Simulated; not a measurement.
# YLuN2 (ordered alloy on rocksalt lattice): the dielectric function from several functionals, part 2 of 3

How does YLuN2 (ordered alloy on rocksalt lattice) absorb light if electrons and holes don't interact? The runs, in order: optics with PBE on 6×6×6; optics with r2SCAN on 6×6×6; optics with LDA on 6×6×6.

Plane waves, PAW; no local fields, no excitons; no spin-orbit coupling unless a run is so named. Earlier steps stand in the parts before.

## Step 3: Optics, r2SCAN

input.yaml

```yaml
crystal:
  lattice:
    - [3.4090366897, 0.0, 0.0]
    - [0.0, 3.4090366897, 0.0]
    - [0.0, 0.0, 4.8188382216]
  atoms:
    - { symbol: "Y", position: [0.0, 0.0, 0.0] }
    - { symbol: "N", position: [0.0, 0.0, 0.5] }
    - { symbol: Lu, position: [0.5, 0.5, 0.5] }
    - { symbol: "N", position: [0.5, 0.5, 0.0] }
kpoints:
  mp_grid: { grid: [6, 6, 6] }
hamiltonian:
  xc: r2scan
scf:
  occupations: { method: fermi_dirac, width: 0.02 }
output:
  optics: { e_range: [0, 12], de: 0.05, sigma: 0.1, bands: auto }
```

Launch:

```bash
dft run input.yaml --threads 4 --pin off --max-ram 3686MiB --backend cpu --events-out ev --progress --plain --runs-dir out
```

Output:

```text
Warning: RAYON_NUM_THREADS=4 ignored (pool sized by the plan → 4); use --threads N
Engine: dft, aarch64-unknown-linux-gnu
Pseudopotentials: kind: paw
Pseudopotential: Y, paw, valence charge 11, recommended cutoff 500 eV (meta_gga), Y.paw
Pseudopotential: N, paw, valence charge 5, recommended cutoff 500 eV (meta_gga), N.paw
Pseudopotential: Lu, paw, valence charge 25, recommended cutoff 500 eV (meta_gga), Lu.paw
Functional definition: r2SCAN
  parameter k0 = 0.174
  parameter k1 = 0.065
  parameter a1 = 4.9479
  exchange = r2scan_x(k0 = k0, k1 = k1, a1 = a1)
  correlation = r2scan_c
Crystal: 4 atoms, lattice volume = 56.002 Å³
Basis set: ecut = 500 eV, 1449 PW (Γ), exchange–correlation on 100×100×144 points (64 copies of the dense FFT grid, shifted against one another)
Bands: 28, of which v1, the nominal top of the filled ones, is band 23 counted from 1 (22 counted from 0)
Symmetry: 16 space group operations
Space group: P4/mmm (ITA 123), of the structure as read, at distance tolerance 3.8e-5 Å
k-points: 40 of 216
Non-local potential: Y, projectors of the file, l = 0: 3, l = 1: 2, l = 2: 2, l = 3: 1
Non-local potential: N, projectors of the file, l = 0: 2, l = 1: 2, l = 2: 1
Non-local potential: Lu, projectors of the file, l = 0: 3, l = 1: 2, l = 2: 2, l = 3: 3
PAW form: soft (Blöchl's): semilocal exchange-correlation on the pseudo side does not see the compensation charge
PAW frozen core: Y, regenerated for the run's functional (the file was generated under x = pbe(κ = 0.804, μ = 0.2195149727645171), c = pbe(β = 0.06672455060314922))
PAW frozen core: N, regenerated for the run's functional (the file was generated under x = pbe(κ = 0.804, μ = 0.2195149727645171), c = pbe(β = 0.06672455060314922))
PAW frozen core: Lu, regenerated for the run's functional (the file was generated under x = pbe(κ = 0.804, μ = 0.2195149727645171), c = pbe(β = 0.06672455060314922))
PAW one-centre angular grid: Y, 590 points (default); XC on 160 Gauss nodes
PAW one-centre angular grid: N, 302 points (default); XC on 160 Gauss nodes
PAW one-centre angular grid: Lu, 974 points (default); XC on 160 Gauss nodes
Initial density: superposition of atomic densities (neutral atoms: chi_scale 0, normalization atom), corrected by the library's trained network
Initial wavefunctions: pseudopotential atomic-orbital guess
Functional: x = r2scan, c = r2scan; τ floored in thin density (d = 2e-4 eV/Å³)
SCF iter   1: F=—  HF=-19380.993101 eV  |F-HF|=—  |Δ(HF+E_count)|=         —  Δρ=1.19e-2  dr2=8.97e-2  dr2_τ=1.94e-1  ethr=1.77e-3  ⟨swp⟩=5.4  Hψ=5357  notcnv=0
preconditioner: auto → Resta (q_TF=auto, 2.640 Å⁻¹)  ε∞=5.5  [insulator: Δε(μ)=0.556 eV  Ē_g=15.233 eV  σ=0.020 eV  W_gap=1.00  n_scr=20 (ndim 8)  ℏωp=32.2 eV  f_vac=0.000  D(μ)=0.00/eV (n_scr^D=0)  ε∞_Penn≈5.5]
SCF iter   2: F=—  HF=-19381.090926 eV  |F-HF|=—  |Δ(HF+E_count)|=   9.78e-2  Δρ=7.88e-3  dr2=2.56e-2  dr2_τ=4.31e-3  ethr=1.95e-4  ⟨swp⟩=4.3  Hψ=3330  notcnv=0  defer=37
SCF iter   3: F=—  HF=-19381.075523 eV  |F-HF|=—  |Δ(HF+E_count)|=   1.54e-2  Δρ=4.70e-3  dr2=9.19e-3  dr2_τ=5.81e-4  ethr=5.57e-5  ⟨swp⟩=3.6  Hψ=2440  notcnv=0  defer=37
SCF iter   4: F=—  HF=-19381.074532 eV  |F-HF|=—  |Δ(HF+E_count)|=   9.91e-4  Δρ=1.53e-3  dr2=8.60e-4  dr2_τ=8.53e-5  ethr=2.00e-5  ⟨swp⟩=3.5  Hψ=2424  notcnv=0  defer=37
SCF iter   5: F=—  HF=-19381.074559 eV  |F-HF|=—  |Δ(HF+E_count)|=   2.76e-5  Δρ=3.00e-4  dr2=5.52e-5  dr2_τ=2.96e-6  ethr=1.87e-6  ⟨swp⟩=2.6  Hψ=1769  notcnv=0  defer=37
SCF iter   6: F=—  HF=-19381.074573 eV  |F-HF|=—  |Δ(HF+E_count)|=   1.37e-5  Δρ=1.54e-4  dr2=1.51e-5  dr2_τ=2.18e-6  ethr=1.20e-7  ⟨swp⟩=2.0  Hψ=1857  notcnv=0  defer=37
SCF iter   7: F=—  HF=-19381.074574 eV  |F-HF|=—  |Δ(HF+E_count)|=   1.04e-6  Δρ=4.69e-5  dr2=1.45e-6  dr2_τ=7.27e-8  ethr=3.29e-8  ⟨swp⟩=2.0  Hψ=1741  notcnv=0  defer=37
SCF iter   8: F=—  HF=-19381.074572 eV  |F-HF|=—  |Δ(HF+E_count)|=   1.75e-6  Δρ=1.56e-5  dr2=1.73e-7  dr2_τ=1.25e-8  ethr=3.16e-9  ⟨swp⟩=2.0  Hψ=1798  notcnv=0  defer=37
SCF iter   9: F=—  HF=-19381.074572 eV  |F-HF|=—  |Δ(HF+E_count)|=   6.97e-9  Δρ=4.06e-6  dr2=1.05e-8  dr2_τ=1.64e-9  ethr=3.75e-10  ⟨swp⟩=2.0  Hψ=1745  notcnv=0  defer=37
SCF iter  10: F=—  HF=-19381.074572 eV  |F-HF|=—  |Δ(HF+E_count)|=  8.66e-10  Δρ=1.07e-6  dr2=6.11e-10  dr2_τ=6.40e-11  ethr=2.28e-11  ⟨swp⟩=2.0  Hψ=1915  notcnv=0  defer=37
SCF iter  11: F=—  HF=-19381.074572 eV  |F-HF|=—  |Δ(HF+E_count)|=  1.64e-10  Δρ=4.05e-7  dr2=7.94e-11  dr2_τ=3.68e-12  ethr=1.33e-12  ⟨swp⟩=2.0  Hψ=1988  notcnv=0  defer=37
SCF iter  12: F=-19381.074572 eV  HF=-19381.074572 eV  |F-HF|=3.64e-12  |Δ(HF+E_count)|=  3.64e-12  Δρ=6.26e-8  dr2=1.76e-12  dr2_τ=1.77e-13  ethr=1.00e-12  ⟨swp⟩=9.4  Hψ=4612  notcnv=0
SCF 1 converged in 12 iterations: F = -19381.074572 eV  dr2 = 1.76e-12
NSCF: frozen V_eff on 40 k-points
Optics k sum: 0 of 40 k-points
[...]
output.optics: what the bands over the 100 summed would add to eps1, eps2 and the energy-loss function is held between a lower and an upper bound (6 Lanczos steps). eps1, eps2 and their loss function (loss_summed_bands) are given on every row as the summed bands alone make them. Along an axis, on a row where the two bounds hold the loss function to about 1 % of the greater of itself and 0.5 % of |1/eps|, its cell (loss_completed) is given, with the completed eps1 and eps2 that it is formed of (a cell that is left empty reads nan in the table and null in the record). The two bounds hold it so along every axis on all 241 rows up to 12.000 eV. The run works to bound the rows up to 43.750 eV and no higher ones: a peak of the loss function over that energy may be left empty with no warning. To have the run work for it, set output.optics.bands.spectra_wanted_up_to to a higher energy. perfect_screening_sum, loss_f_sum_n_eff and, beside carriers, perfect_screening_limit are those of loss_summed_bands: over the bounded function the two sums would run over rows that are not all bounded, and lack what the bands left out lay past the top of the energy grid. Bounded is said of the bands left out alone, which are those that the basis at basis.ecutwfc holds: it says nothing of that cutoff, of the k-point mesh, of what the sum inside its cells errs by (eps2_relative_error), of the factors of all_electron_strengths, nor of how far the SCF is converged. The bands left out are taken at the k-points, and what their mean over the points' cells stands off that by is in neither bound: the run's estimate of it, which the test of a row counts in, is 0.01 % of |eps| at the most among the values given; where the mean stood off by over 0.5 % the points' spread read 0.1 to 3 times that
SCF converged after 12 iterations
Free energy (F): -19381.074572 eV
Harris-Foulkes:  -19381.074572 eV  (|F-HF|=3.64e-12)
Internal energy: -19381.074572 eV  (E = F + TS)
E sigma→0 (E₀):  -19381.074572 eV
Entropy (-TS):   -0.000000 eV (-0.000 meV/atom)
Fermi energy:    14.373272 eV
--- Per-component energies (eV) ---
  E_band       = 43.121280
  E_kinetic    = 991.684196
  E_local      = -7512.436089  (includes V_loc(G=0)·N_el)
  E_nonlocal   = 707.485786
  E_hartree    = 3116.927724
  E_xc         = -507.368187
  E_vxc        = -690.599131  (∫ρ·V_xc dr)
  E_paw        = -10481.734168  (= ΣΔE_a)
  E_vpaw       = 275.334658  (= ΣTr[D̂ρ^β])
  E_aug_tail   = 0.000047  (compensation charges beyond the density's cutoff)
  E_vtau       = 37.796387  (kinetic-family band-sum trace: ∫τ·v_τ [+ j·A + Jᵃ·Aᵃ] dr)
  E_ewald      = -5696.098321
  E_core_change = 0.464440  (= ΣΔE_core)
  E_smearing   = -0.000000  (= −TS)
  E_closure    = -0.000000  (closes the sum)
  Σ components = -19381.074572   (vs F -19381.074572, Δ=0.00e0)
--- Band table (eV; the first three rows and the last of 40) ---
  k-point 0: bands = ["-41.9921", "-27.9004", "-12.1619", "-11.9633", "-11.9633", "-7.4000", "-7.1242", "-7.1242", "-0.0756", "0.5445", "10.6803", "10.6803", "10.7410", "10.8430", "10.8767", "10.8767", "10.8964", "12.1848", "13.6132", "13.6132", "14.1559", "14.1559", "14.1584", "14.5886", "17.7390", "17.7390", "17.7463", "18.4983"]
  k-point 1: bands = ["-41.9920", "-27.9004", "-12.1649", "-11.9624", "-11.9624", "-7.4474", "-7.1254", "-7.1254", "0.0956", "0.6250", "10.6770", "10.6770", "10.7285", "10.8405", "10.8821", "10.8821", "10.8960", "11.8318", "13.3029", "13.5786", "13.5786", "13.9925", "13.9925", "14.7370", "17.4139", "18.2143", "18.2143", "18.8887"]
  k-point 2: bands = ["-41.9919", "-27.9003", "-12.1708", "-11.9607", "-11.9607", "-7.5392", "-7.1280", "-7.1280", "0.4740", "0.7716", "10.6620", "10.6699", "10.6699", "10.8354", "10.8936", "10.8936", "10.8952", "11.2188", "12.0547", "13.5181", "13.5181", "13.7189", "13.7189", "15.1687", "16.6585", "19.3662", "19.3662", "19.4025"]
  k-point 39: bands = ["-41.9656", "-27.8022", "-12.2500", "-12.2500", "-12.1082", "-7.6199", "-7.6199", "-7.4372", "0.9247", "1.1249", "10.6128", "10.7960", "10.7960", "10.8849", "10.8849", "10.9012", "10.9353", "11.4756", "12.0024", "12.0024", "12.0233", "12.5256", "12.5256", "18.7110", "18.7110", "18.7132", "18.7132", "22.2398"]
```

It took 1.8 min on 4 threads of Arm Neoverse N1, shared host; peak memory 1.4 GiB.

optics.tsv begins:

```
# eps_inf(xx yy zz) = 10.004632 10.004632 10.050537
# eps_inf_bands = all
# eps_inf_summed_bands(xx yy zz) = 9.979676 9.979676 10.025536
# eps_inf_completed(xx yy zz) = 10.004632 10.004632 10.050537
# eps2_relative_error = 0.0011
# eps_inf_relative_error = 0.0037
# f_sum_n_eff(xx yy zz) = 33.158715 33.158715 33.142714 of n_electrons = 46.000000
# n_bands = 100
# n_bands_set_by = photon_energy
# valid_up_to_ev = 59.526710
# least_direct_gap_ev = 4.301809e-1 at k(fractional) = 0.000000 0.000000 0.000000, k_point = 0, channel = 0, bands = 22 23 (counted from 0)
```

The dielectric function from optics.tsv (yy equals xx), one row in 8 (narrow peaks fall between the rows):

```tsv
E (eV)	ε₂ xx	ε₂ zz	ε₁ xx	ε₁ zz
0.40	0.01	0.00	10.28	10.33
0.80	0.17	0.06	11.82	12.03
1.20	4.78	5.12	12.08	11.59
1.60	5.49	5.36	9.21	8.98
2.00	5.23	5.06	7.82	7.75
2.40	4.96	4.80	7.05	7.10
2.80	4.79	4.75	6.55	6.65
3.20	4.74	4.74	6.25	6.32
3.60	5.15	5.18	5.82	5.86
4.00	4.65	4.69	5.03	5.04
4.40	4.29	4.32	5.05	5.04
4.80	4.24	4.25	4.99	4.97
5.20	4.20	4.19	5.01	4.98
5.60	4.23	4.19	5.20	5.18
6.00	4.94	4.89	5.31	5.31
6.40	5.35	5.27	4.84	4.97
6.80	5.47	5.57	4.53	4.65
7.20	5.76	5.86	4.40	4.31
7.60	6.16	6.16	4.15	4.04
8.00	7.17	7.13	3.89	3.84
8.40	7.28	6.97	1.85	2.10
8.80	6.16	6.82	1.50	1.45
9.20	7.07	6.70	1.55	1.73
9.60	6.82	6.83	0.30	0.12
10.00	6.39	6.55	-0.59	0.04
10.40	6.04	6.44	-1.01	-1.68
10.80	5.46	5.32	-2.63	-2.85
11.20	3.34	3.34	-3.07	-3.00
11.60	2.82	2.80	-2.20	-2.25
12.00	1.99	2.04	-1.97	-2.07
```

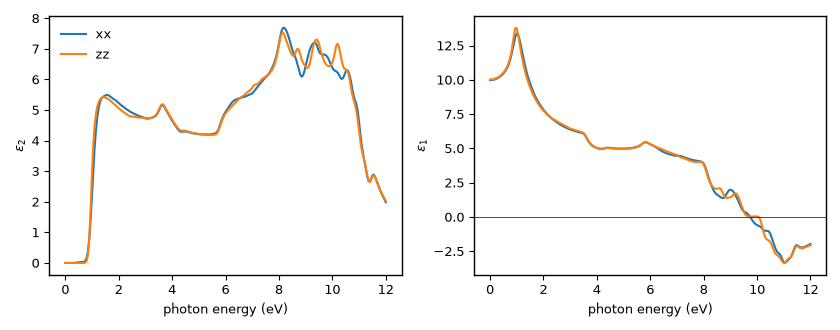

ε₂ and ε₁ against photon energy, from the bands summed.

Tallest peaks of ε₂ (mean of the periodic axes): 7.6 at 8.15 eV, 7.2 at 9.35 eV, 6.5 at 10.15 eV.

(Part 2 of 3 ends here.)
